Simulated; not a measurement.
**Zr2N: from a guess to a relaxed structure**

Aim: relax a trial structure of Zr2N and see where it ends.

Program: an electronic-structure code. Level of theory: DFT PBE, scalar-relativistic, plane waves, PAW. These are calculated values, not measurements.

**1. The system as given**

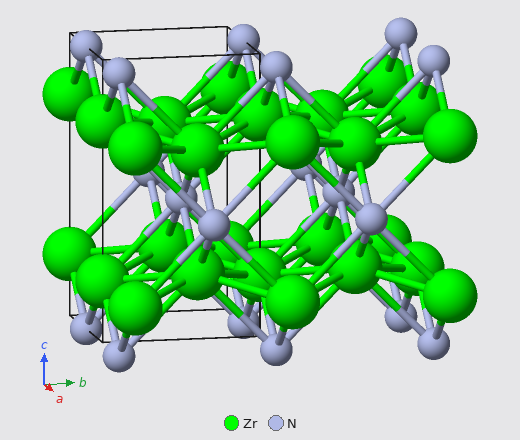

Start, viewed slightly off an axis; zirconium green, nitrogen light blue. 2×2×1 cells are drawn. Atoms on the faces are drawn again on the opposite ones. The cell drawn here is the conventional one.

As a file:

```xyz
3
Lattice="-1.9027 1.9958 3.5591 1.9027 -1.9958 3.5591 1.9027 1.9958 -3.5591" Properties=species:S:1:pos:R:3 pbc="T T T"
Zr    0.0000    0.0000    1.5463
Zr    0.0000    0.0000    5.5718
N     1.9027    0.0000    0.0000
```

A structure generator made this guess: random cell by space group and Wyckoff sites (Immm, No. 71). Lengths come from tabulated atomic sizes and are only a guess.

**2. A first look at the guess**

Contents of input.yaml:

```yaml
crystal:
  lattice:
    - [-1.9027137, 1.99582831, 3.5590752]
    - [1.9027137, -1.99582831, 3.5590752]
    - [1.9027137, 1.99582831, -3.5590752]
  atoms:
    - { symbol: Zr, position: [0.21723453, 0.21723453, 0.0] }
    - { symbol: Zr, position: [0.78276547, 0.78276547, 0.0] }
    - { symbol: "N", position: [0.0, 0.5, 0.5] }
basis:
  ecutwfc: 420
kpoints:
  mp_grid: { grid: [6, 6, 6] }
hamiltonian:
  xc: pbe
scf:
  occupations: { method: gaussian, width: 0.1 }
  lower_state_search: "off"
output:
  forces: true
  stress: true
  eigenvalues: true
```

Run with:

```sh
$ dft run input.yaml --threads 1 --pin off --max-ram 2560MiB --backend cpu --events-out ev --progress --plain --runs-dir out
```

Log (excerpt; [...] marks lines left out):

```text
[...]
SCF converged after 7 iterations
Free energy (F): -8751.342210 eV
[...]
E sigma→0 (E₀):  -8751.335348 eV
Entropy (-TS):   -0.013724 eV (-4.575 meV/atom)
Fermi energy:    13.244898 eV
[...]
--- Forces (eV/Å), atoms counted from 1 ---
  atom   1  Zr    -0.00000000    -0.00000000     0.46396785
  atom   2  Zr     0.00000000     0.00000000    -0.46396785
  atom   3  N      0.00000000    -0.00000000     0.00000000
[...]
--- Stress (GPa, compression-positive) ---
      -11.458600      -0.000000      -0.000000
       -0.000000       5.951546       0.000000
       -0.000000       0.000000     -20.526036
  P = ⅓ Tr σ = -8.6777 GPa (-86.777 kbar)
--- Band table (eV; the first three rows and the last of 46) ---
  k-point 0: bands = ["-35.7993", "-35.3380", "-14.3343", "-14.1855", "-13.7630", "-13.6857", "-12.9976", "-12.9717", "-0.8850", "8.1658", "8.8779", "9.3227", "10.6898", "11.4335", "12.1663", "13.6144", "16.0481", "17.0915", "17.1085"]
[...]
```

Wall time 1.2 s (1 thread of AMD EPYC 9R45 (Zen 5), shared host); peak memory 0.39 GiB.

Read-out: pressure -8.7 GPa, largest force 0.46 eV/Å, gap on this mesh none (metal). A guess like this is first relaxed loosely on the coarse mesh.

**3. Rough relaxation on the coarse mesh**

input.yaml, as its differences from that of step 2:

```diff
@@ -22 +22,6 @@
   eigenvalues: true
+relax:
+  adjacent_minimum: "off"
+  f_tol: 0.04
+  max_steps: 70
+  cell: { stress_tol: 0.4 }
```

Run with:

```sh
$ dft run input.yaml --threads 1 --pin off --max-ram 2560MiB --backend cpu --events-out ev --progress --plain --runs-dir out
```

Log:

```text
Warning: RAYON_NUM_THREADS=1 ignored (pool sized by the plan → 1); use --threads N
Engine: dft, x86_64-unknown-linux-gnu
Pseudopotentials: kind: paw
Pseudopotential: Zr, paw, valence charge 12, recommended cutoff 420 eV (normal), Zr.paw
Pseudopotential: N, paw, valence charge 5, recommended cutoff 420 eV (normal), N.paw
Functional definition: PBE
  parameter kappa = 0.804
  parameter beta = 0.06672455060314922
  exchange = pbe_x(kappa = kappa, mu = beta*pi^2/3)
  correlation = pbe_c(beta = beta)
Crystal: 3 atoms, lattice volume = 54.062 Å³
Basis set: ecut = 420 eV, 1059 PW (Γ), exchange–correlation on 64×64×64 points (8 copies of the dense FFT grid, shifted against one another)
Bands: 19, of which v1, the nominal top of the filled ones, is band 15 counted from 1 (14 counted from 0)
Symmetry: 8 space group operations
Space group: Immm (ITA 71), of the structure as read, at distance tolerance 3.8e-5 Å
k-points: 46 of 216
Non-local potential: Zr, projectors of the file, l = 0: 3, l = 1: 2, l = 2: 2, l = 3: 2
Non-local potential: N, projectors of the file, l = 0: 2, l = 1: 2, l = 2: 1
PAW form: soft (Blöchl's): semilocal exchange-correlation on the pseudo side does not see the compensation charge
PAW one-centre angular grid: Zr, 590 points (default); XC on 64 Gauss nodes
PAW one-centre angular grid: N, 110 points (default); XC on 64 Gauss nodes
Initial density: superposition of atomic densities (neutral atoms: chi_scale 0, normalization atom), corrected by the library's trained network
Initial wavefunctions: pseudopotential atomic-orbital guess
Functional: x = pbe(κ = 0.804, μ = 0.2195149727645171), c = pbe(β = 0.06672455060314922)
SCF iter   1: F=—  HF=-8751.342763 eV  |F-HF|=—  |Δ(HF+E_count)|=         —  Δρ=4.29e-3  dr2=1.00e-2  ethr=1.77e-3  ⟨swp⟩=4.5  Hψ=3624  notcnv=0
preconditioner: auto → Kerker (q_TF=auto, 2.459 Å⁻¹)  [metal: Δε(μ)=0.061 eV  Ē_g=6.155 eV  σ=0.100 eV  W_gap=0.32  n_scr=14 (ndim 8)  ℏωp=18.2 eV  f_vac=0.000  D(μ)=2.83/eV (n_scr^D=22)]
SCF iter   2: F=—  HF=-8751.342192 eV  |F-HF|=—  |Δ(HF+E_count)|=   5.71e-4  Δρ=2.66e-3  dr2=4.03e-3  ethr=3.46e-5  ⟨swp⟩=1.6  Hψ=1316  notcnv=0
SCF iter   3: F=—  HF=-8751.342495 eV  |F-HF|=—  |Δ(HF+E_count)|=   3.03e-4  Δρ=1.64e-3  dr2=1.88e-3  ethr=1.39e-5  ⟨swp⟩=2.0  Hψ=1150  notcnv=0
SCF iter   4: F=—  HF=-8751.342210 eV  |F-HF|=—  |Δ(HF+E_count)|=   2.85e-4  Δρ=3.29e-4  dr2=5.72e-5  ethr=6.48e-6  ⟨swp⟩=2.0  Hψ=1057  notcnv=0
SCF iter   5: F=—  HF=-8751.342211 eV  |F-HF|=—  |Δ(HF+E_count)|=   1.92e-7  Δρ=1.00e-4  dr2=6.68e-6  ethr=1.97e-7  ⟨swp⟩=3.0  Hψ=1563  notcnv=0
SCF iter   6: F=—  HF=-8751.342210 eV  |F-HF|=—  |Δ(HF+E_count)|=   8.92e-7  Δρ=3.77e-5  dr2=9.94e-7  ethr=2.30e-8  ⟨swp⟩=2.4  Hψ=1189  notcnv=0
SCF iter   7: F=-8751.342210 eV  HF=-8751.342210 eV  |F-HF|=5.35e-9  |Δ(HF+E_count)|=   6.75e-8  Δρ=6.62e-6  dr2=2.99e-8  ethr=3.45e-10  ⟨swp⟩=3.6  Hψ=3473  notcnv=0
SCF 1 converged in 7 iterations: F = -8751.342210 eV  dr2 = 2.99e-8
relax step   1: F+E_penalty+E_count = -8751.34220979 eV  Δ(F+E_penalty+E_count) = +0.000e0 eV  max|allowed force component| = 4.640e-1 eV/Å  Δτ_max = 0.0000 Å  P = -8.678 GPa  Ω = 54.062 Å³  (7 SCF iters, dr2 threshold 1.00e-7 eV, accepted)
Crystal: 3 atoms, lattice volume = 51.115 Å³
Basis set: ecut = 420 eV, 979 PW (Γ), exchange–correlation on 64×64×64 points (8 copies of the dense FFT grid, shifted against one another)
Initial density: handed on by an earlier stage of this run
Initial wavefunctions: those handed on with the density
iter 1 solved again at ethr=4.35e-5 eV; its pass at ethr=3.10e-3 eV (dr2=1.26e-2 eV) is discarded
SCF iter   1: F=—  HF=-8751.859138 eV  |F-HF|=—  |Δ(HF+E_count)|=         —  Δρ=7.64e-3  dr2=1.26e-2  ethr=4.35e-5  ⟨swp⟩=1.8  Hψ=5640  notcnv=0
preconditioner: auto → Kerker (q_TF=auto, 2.482 Å⁻¹)  [metal: Δε(μ)=0.065 eV  Ē_g=6.518 eV  σ=0.100 eV  W_gap=0.32  n_scr=14 (ndim 8)  ℏωp=18.7 eV  f_vac=0.000  D(μ)=1.52/eV (n_scr^D=14)]
SCF iter   2: F=—  HF=-8751.859021 eV  |F-HF|=—  |Δ(HF+E_count)|=   1.17e-4  Δρ=4.41e-3  dr2=4.30e-3  ethr=4.35e-5  ⟨swp⟩=1.0  Hψ=874  notcnv=0
SCF iter   3: F=—  HF=-8751.859330 eV  |F-HF|=—  |Δ(HF+E_count)|=   3.09e-4  Δρ=8.84e-4  dr2=4.26e-4  ethr=1.48e-5  ⟨swp⟩=2.7  Hψ=1457  notcnv=0
SCF iter   4: F=—  HF=-8751.859288 eV  |F-HF|=—  |Δ(HF+E_count)|=   4.24e-5  Δρ=3.17e-4  dr2=3.52e-5  ethr=1.47e-6  ⟨swp⟩=2.0  Hψ=1091  notcnv=0
SCF iter   5: F=—  HF=-8751.859303 eV  |F-HF|=—  |Δ(HF+E_count)|=   1.48e-5  Δρ=5.55e-5  dr2=2.01e-6  ethr=1.21e-7  ⟨swp⟩=2.6  Hψ=1316  notcnv=0
SCF iter   6: F=-8751.859303 eV  HF=-8751.859303 eV  |F-HF|=3.84e-8  |Δ(HF+E_count)|=   2.81e-7  Δρ=1.37e-5  dr2=1.63e-7  ethr=1.03e-9  ⟨swp⟩=5.0  Hψ=3981  notcnv=0
SCF 2 converged in 6 iterations: F = -8751.859303 eV  dr2 = 1.63e-7
relax step   2: F+E_penalty+E_count = -8751.85930281 eV  Δ(F+E_penalty+E_count) = -5.171e-1 eV  max|allowed force component| = 6.878e-1 eV/Å  Δτ_max = 0.0600 Å  P = -4.895 GPa  Ω = 51.115 Å³  energy of the carried Pulay correction = +3.526e-3 eV  (6 SCF iters, dr2 threshold 3.00e-7 eV, accepted)
Crystal: 3 atoms, lattice volume = 49.278 Å³
iter 1 solved again at ethr=1.27e-4 eV; its pass at ethr=3.10e-3 eV (dr2=3.68e-2 eV) is discarded
SCF iter   1: F=—  HF=-8752.322350 eV  |F-HF|=—  |Δ(HF+E_count)|=         —  Δρ=1.07e-2  dr2=3.75e-2  ethr=1.27e-4  ⟨swp⟩=1.0  Hψ=5880  notcnv=0
preconditioner: auto → Kerker (q_TF=auto, 2.498 Å⁻¹)  [metal: Δε(μ)=0.067 eV  Ē_g=6.715 eV  σ=0.100 eV  W_gap=0.36  n_scr=14 (ndim 8)  ℏωp=19.1 eV  f_vac=0.000  D(μ)=2.34/eV (n_scr^D=14)]
SCF iter   2: F=—  HF=-8752.317941 eV  |F-HF|=—  |Δ(HF+E_count)|=   4.41e-3  Δρ=6.14e-3  dr2=1.39e-2  ethr=1.27e-4  ⟨swp⟩=1.0  Hψ=874  notcnv=0
SCF iter   3: F=—  HF=-8752.315458 eV  |F-HF|=—  |Δ(HF+E_count)|=   2.48e-3  Δρ=1.82e-3  dr2=1.93e-3  ethr=4.80e-5  ⟨swp⟩=2.3  Hψ=1246  notcnv=0
SCF iter   4: F=—  HF=-8752.315104 eV  |F-HF|=—  |Δ(HF+E_count)|=   3.54e-4  Δρ=6.14e-4  dr2=1.37e-4  ethr=6.67e-6  ⟨swp⟩=2.0  Hψ=1095  notcnv=0
SCF iter   5: F=—  HF=-8752.315090 eV  |F-HF|=—  |Δ(HF+E_count)|=   1.43e-5  Δρ=8.94e-5  dr2=2.45e-6  ethr=4.71e-7  ⟨swp⟩=2.5  Hψ=1200  notcnv=0
SCF iter   6: F=-8752.315091 eV  HF=-8752.315091 eV  |F-HF|=1.85e-8  |Δ(HF+E_count)|=   1.01e-6  Δρ=2.01e-5  dr2=1.88e-7  ethr=1.03e-9  ⟨swp⟩=5.3  Hψ=4016  notcnv=0
SCF 3 converged in 6 iterations: F = -8752.315091 eV  dr2 = 1.88e-7
relax step   3: F+E_penalty+E_count = -8752.31509066 eV  Δ(F+E_penalty+E_count) = -4.558e-1 eV  max|allowed force component| = 3.540e-1 eV/Å  Δτ_max = 0.0869 Å  P = -3.853 GPa  Ω = 49.278 Å³  energy of the carried Pulay correction = +5.826e-3 eV  (6 SCF iters, dr2 threshold 3.00e-7 eV, accepted)
[... from here on, the SCF cycles and remarks between the steps are left out ...]
relax step   4: F+E_penalty+E_count = -8752.63054787 eV  Δ(F+E_penalty+E_count) = -3.155e-1 eV  max|allowed force component| = 3.434e-1 eV/Å  Δτ_max = 0.0462 Å  P = -0.955 GPa  Ω = 47.404 Å³  energy of the carried Pulay correction = +8.258e-3 eV  (7 SCF iters, dr2 threshold 3.00e-7 eV, accepted)
relax step   5: F+E_penalty+E_count = -8752.82032397 eV  Δ(F+E_penalty+E_count) = -1.898e-1 eV  max|allowed force component| = 4.463e-1 eV/Å  Δτ_max = 0.0578 Å  P = +1.834 GPa  Ω = 46.075 Å³  energy of the carried Pulay correction = +1.004e-2 eV  (7 SCF iters, dr2 threshold 3.00e-7 eV, accepted)
relax step   6: F+E_penalty+E_count = -8752.92013964 eV  Δ(F+E_penalty+E_count) = -9.982e-2 eV  max|allowed force component| = 9.501e-2 eV/Å  Δτ_max = 0.0363 Å  P = +1.272 GPa  Ω = 47.107 Å³  energy of the carried Pulay correction = +8.652e-3 eV  (6 SCF iters, dr2 threshold 3.00e-7 eV, accepted)
relax step   7: F+E_penalty+E_count = -8753.02197168 eV  Δ(F+E_penalty+E_count) = -1.018e-1 eV  max|allowed force component| = 2.609e-1 eV/Å  Δτ_max = 0.0034 Å  P = +1.151 GPa  Ω = 48.039 Å³  energy of the carried Pulay correction = +7.425e-3 eV  (6 SCF iters, dr2 threshold 3.00e-7 eV, accepted)
relax step   8: F+E_penalty+E_count = -8753.08076028 eV  Δ(F+E_penalty+E_count) = -5.879e-2 eV  max|allowed force component| = 2.515e-1 eV/Å  Δτ_max = 0.0289 Å  P = +2.937 GPa  Ω = 48.863 Å³  energy of the carried Pulay correction = +6.357e-3 eV  (6 SCF iters, dr2 threshold 3.00e-7 eV, accepted)
relax step   9: F+E_penalty+E_count = -8753.08898710 eV  Δ(F+E_penalty+E_count) = -8.227e-3 eV  max|allowed force component| = 1.871e-1 eV/Å  Δτ_max = 0.0008 Å  P = -3.131 GPa  Ω = 51.450 Å³  energy of the carried Pulay correction = +3.116e-3 eV  (6 SCF iters, dr2 threshold 3.00e-7 eV, accepted)
relax step  10: F+E_penalty+E_count = -8753.10206333 eV  Δ(F+E_penalty+E_count) = -1.308e-2 eV  max|allowed force component| = 1.607e-2 eV/Å  Δτ_max = 0.0009 Å  P = -0.114 GPa  Ω = 50.626 Å³  energy of the carried Pulay correction = +4.131e-3 eV  (5 SCF iters, dr2 threshold 3.00e-7 eV, accepted)
relax step  11: F+E_penalty+E_count = -8753.22130164 eV  Δ(F+E_penalty+E_count) = -1.192e-1 eV  max|allowed force component| = 1.103e-2 eV/Å  Δτ_max = 0.0000 Å  P = +1.821 GPa  Ω = 50.626 Å³  stress off target by 5.50e0 GPa  SCF on the basis re-selected at this cell (its energy is not comparable with the rows above)  (6 SCF iters)
relax step  12: F+E_penalty+E_count = -8753.26394610 eV  Δ(F+E_penalty+E_count) = -4.264e-2 eV  max|allowed force component| = 3.321e-2 eV/Å  Δτ_max = 0.0021 Å  P = +1.123 GPa  Ω = 51.986 Å³  energy of the carried Pulay correction = -1.633e-3 eV  (6 SCF iters, dr2 threshold 3.00e-7 eV, accepted)
relax step  13: F+E_penalty+E_count = -8753.26646084 eV  Δ(F+E_penalty+E_count) = -2.515e-3 eV  max|allowed force component| = 4.296e-2 eV/Å  Δτ_max = 0.0063 Å  P = -0.126 GPa  Ω = 52.910 Å³  energy of the carried Pulay correction = -2.700e-3 eV  (5 SCF iters, dr2 threshold 3.00e-7 eV, accepted)
relax step  14: F+E_penalty+E_count = -8753.26696137 eV  Δ(F+E_penalty+E_count) = -5.005e-4 eV  max|allowed force component| = 2.926e-2 eV/Å  Δτ_max = 0.0041 Å  P = -0.071 GPa  Ω = 52.718 Å³  energy of the carried Pulay correction = -2.478e-3 eV  (4 SCF iters, dr2 threshold 3.00e-7 eV, accepted)
iter 1 solved again at ethr=1.26e-7 eV; its pass at ethr=3.10e-3 eV (dr2=3.65e-5 eV) is discarded
SCF iter   1: F=—  HF=-8753.271080 eV  |F-HF|=—  |Δ(HF+E_count)|=         —  Δρ=2.56e-4  dr2=6.08e-6  ethr=1.26e-7  ⟨swp⟩=3.1  Hψ=5829  notcnv=0
preconditioner: auto → Kerker (q_TF=auto, 2.470 Å⁻¹)  [metal: Δε(μ)=0.026 eV  Ē_g=6.537 eV  σ=0.100 eV  W_gap=0.15  n_scr=16 (ndim 8)  ℏωp=18.4 eV  f_vac=0.000  D(μ)=2.08/eV (n_scr^D=16)]
SCF iter   2: F=—  HF=-8753.271116 eV  |F-HF|=—  |Δ(HF+E_count)|=   3.57e-5  Δρ=1.28e-4  dr2=1.38e-6  ethr=2.10e-8  ⟨swp⟩=2.0  Hψ=1113  notcnv=0
SCF iter   3: F=—  HF=-8753.271121 eV  |F-HF|=—  |Δ(HF+E_count)|=   5.51e-6  Δρ=5.91e-5  dr2=2.34e-7  ethr=4.77e-9  ⟨swp⟩=2.0  Hψ=1062  notcnv=0
SCF iter   4: F=—  HF=-8753.271123 eV  |F-HF|=—  |Δ(HF+E_count)|=   1.53e-6  Δρ=2.67e-6  dr2=4.74e-9  ethr=8.07e-10  ⟨swp⟩=2.0  Hψ=1171  notcnv=0
SCF iter   5: F=-8753.271123 eV  HF=-8753.271123 eV  |F-HF|=4.00e-11  |Δ(HF+E_count)|=  7.06e-10  Δρ=4.63e-7  dr2=1.39e-10  ethr=6.62e-12  ⟨swp⟩=4.0  Hψ=2836  notcnv=0
SCF 15 converged in 5 iterations: F = -8753.271123 eV  dr2 = 1.39e-10
relax step  15: F+E_penalty+E_count = -8753.27112277 eV  Δ(F+E_penalty+E_count) = -4.161e-3 eV  max|allowed force component| = 2.998e-2 eV/Å  Δτ_max = 0.0000 Å  P = +0.036 GPa  Ω = 52.718 Å³  stress off target by 1.50e-1 GPa  SCF on the basis re-selected at this cell (its energy is not comparable with the rows above)  (5 SCF iters)
basis re-selected at this cell: Δ(F+E_penalty+E_count) = -4.161e-3 eV, ΔP = +0.107 GPa vs the last step (what re-selecting the basis moved, of the pressure what is left beyond the Pulay correction that the steps carried, after the strain that the cell walked since its last selection, with what the two solves' SCF thresholds leave and, on support functions, any second-order correction that the steps lacked; it is no measure of the basis error at this ecutwfc). This SCF's stress stands 1.50e-1 GPa from its target on what of the cell is left free (relax.cell.stress_tol is 4.00e-1 GPa) and its largest allowed force component is 3.00e-2 eV/Å (relax.f_tol is 4.00e-2 eV/Å): within both
SCF converged after 5 iterations
Free energy (F): -8753.271123 eV
Harris-Foulkes:  -8753.271123 eV  (|F-HF|=4.00e-11)
Internal energy: -8753.260733 eV  (E = F + TS)
E sigma→0 (E₀):  -8753.265928 eV
Entropy (-TS):   -0.010390 eV (-3.463 meV/atom)
Fermi energy:    13.729096 eV
--- Per-component energies (eV) ---
  E_band       = -182.123728
  E_kinetic    = 797.589238
  E_local      = -1515.168464  (includes V_loc(G=0)·N_el)
  E_nonlocal   = 205.617825
  E_hartree    = 484.108371
  E_xc         = -384.066726
  E_vxc        = -459.188375  (∫ρ·V_xc dr)
  E_paw        = -6034.797938  (= ΣΔE_a)
  E_vpaw       = -179.190978  (= ΣTr[D̂ρ^β])
  E_aug_tail   = 0.000143  (compensation charges beyond the density's cutoff)
  E_ewald      = -2306.543183
  E_smearing   = -0.010390  (= −TS)
  E_closure    = 0.000000  (closes the sum)
  Σ components = -8753.271123   (vs F -8753.271123, Δ=0.00e0)
--- Forces (eV/Å), atoms counted from 1 ---
  atom   1  Zr    -0.00000000     0.00000000    -0.02997710
  atom   2  Zr     0.00000000    -0.00000000     0.02997710
  atom   3  N      0.00000000    -0.00000000     0.00000000
  max |Σ_I F_I| component: 1.89e-29 eV/Å
--- Stress (GPa, compression-positive) ---
       -0.100907      -0.000000       0.000000
       -0.000000       0.149907      -0.000000
        0.000000      -0.000000       0.058021
  P = ⅓ Tr σ = 0.0357 GPa (0.357 kbar)
--- Band table (eV; the first three rows and the last of 46) ---
  k-point 0: bands = ["-35.2058", "-34.9957", "-13.7382", "-13.5599", "-12.8968", "-12.8883", "-12.8414", "-12.8231", "-0.7741", "8.3634", "8.4559", "9.2539", "10.5987", "11.9886", "14.4181", "15.1462", "15.6573", "16.7511", "18.0428"]
  k-point 1: bands = ["-35.1772", "-34.9954", "-13.7234", "-13.4603", "-13.0807", "-13.0200", "-12.8918", "-12.8591", "-0.6561", "8.3713", "8.9356", "8.9492", "11.3836", "12.8207", "13.4192", "15.2934", "15.7513", "15.9049", "16.5248"]
  k-point 2: bands = ["-35.1192", "-34.9948", "-13.6978", "-13.5510", "-13.4588", "-13.0504", "-12.9997", "-12.7970", "-0.5250", "8.2416", "9.2749", "9.6289", "12.1777", "12.8847", "13.0177", "14.7149", "15.8161", "16.1370", "17.3684"]
  k-point 45: bands = ["-35.1047", "-35.0921", "-13.9236", "-13.6923", "-13.0250", "-12.7941", "-12.7622", "-12.6964", "-0.4881", "8.2577", "9.6094", "9.8275", "11.8250", "12.4354", "13.2508", "15.0971", "15.6119", "15.8504", "17.4550"]
--- Relaxed structure (13 steps of the walk, 13 accepted, 2 SCFs on fresh bases) ---
  F+E_penalty+E_count = -8753.27112277 eV   max|allowed force component| = 2.998e-2 eV/Å   (the final SCF, on the basis selected at the relaxed cell)
  cell:  # Å, volume = 52.7179 Å³
    - [-1.58790759446464, 2.7311052393028707, 3.039025749867158]
    - [1.58790759446464, -2.7311052393028707, 3.039025749867158]
    - [1.58790759446464, 2.7311052393028707, -3.039025749867158]
  atoms:
    - { symbol: Zr, position: [0.24294905816002674, 0.24294905816002674, 2.443865669968434e-34] }
    - { symbol: Zr, position: [0.7570509418399733, 0.7570509418399733, -3.1712552496199025e-34] }
    - { symbol: N, position: [1.1169777940573399e-19, 0.49999999999999994, 0.49999999999999994] }
```

It took 18 s on 1 thread of AMD EPYC 9R45 (Zen 5), shared host; peak memory 0.4 GiB.

Step by step:

| step | energy from step 1 (eV/cell) | largest force component (eV/Å) | pressure (GPa) | volume (Å³) |
| --- | --- | --- | --- | --- |
| 1 | 0.0000 | 0.4640 | -8.68 | 54.06 |
| 2 | -0.5171 | 0.6878 | -4.89 | 51.12 |
| 3 | -0.9729 | 0.3540 | -3.85 | 49.28 |
| 4 | -1.2883 | 0.3434 | -0.95 | 47.40 |
| 5 | -1.4781 | 0.4463 | 1.83 | 46.08 |
| 6 | -1.5779 | 0.0950 | 1.27 | 47.11 |
| 7 | -1.6798 | 0.2609 | 1.15 | 48.04 |
| 8 | -1.7386 | 0.2515 | 2.94 | 48.86 |
| 9 | -1.7468 | 0.1871 | -3.13 | 51.45 |
| 10 | -1.7599 | 0.0161 | -0.11 | 50.63 |
| 11 | -1.8791 | 0.0110 | 1.82 | 50.63 |
| 12 | -1.9217 | 0.0332 | 1.12 | 51.99 |
| 13 | -1.9243 | 0.0430 | -0.13 | 52.91 |
| 14 | -1.9248 | 0.0293 | -0.07 | 52.72 |
| 15 | -1.9289 | 0.0300 | 0.04 | 52.72 |

Step 1 is the start. Steps 11, 15 each repeat the geometry before them on a plane-wave basis chosen anew, so the energy can jump there without any move.

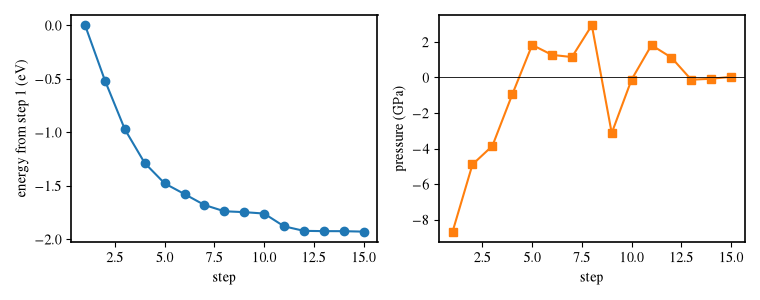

Energy and pressure along the relaxation.

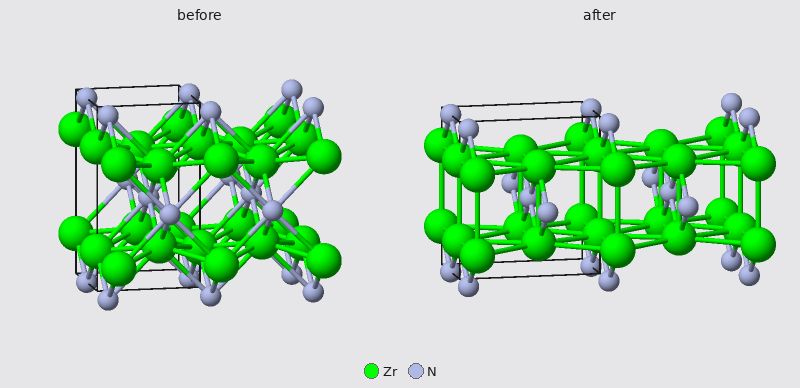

The structure before (left) and after (right) the relaxation, drawn at the same scale.

Lengths and angles in the start's conventional setting:

|  | before | after | change |
| --- | --- | --- | --- |
| a (Å) | 3.805 | 3.176 | -16.5 % |
| b (Å) | 3.992 | 5.462 | +36.8 % |
| c (Å) | 7.118 | 6.078 | -14.6 % |
| volume (Å³/atom) | 18.02 | 17.57 | -2.5 % |
| shortest distance (Å) | 2.452 | 2.168 | -11.6 % |
| space group (0.01 Å) | Immm | Immm | same |

Forces and stress were held to the start's 8 operations: a distortion of lower symmetry was not tested.

(Continued in part 2 of 2.)
